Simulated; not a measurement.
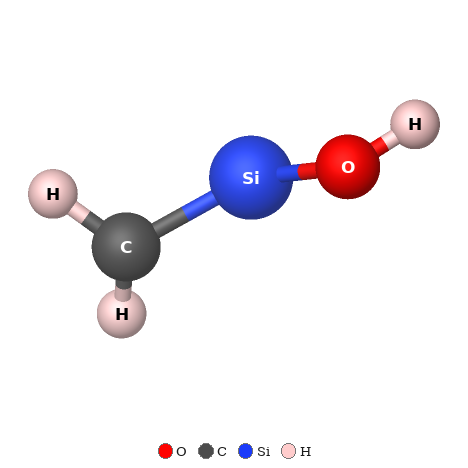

Rendered structure (ball-and-stick style).

Charge +1, singlet. The computed structure is the end point of a PBE0-D4/def2-TZVP optimisation. No frequency run is at hand to confirm it as a minimum.

What does the picture show?

It has 6 atoms: 1 carbon, 3 hydrogen, 1 oxygen and 1 silicon (CH3OSi(+)). The point group is Cs. Coordination, clear cases only: 1 O bent; 1 Si bent.

Timing: the PBE0-D4/def2-TZVP run behind this (6 atoms in its input) took 14 s on 2 threads of Arm Neoverse V2. The host was shared, and the program was a development build.
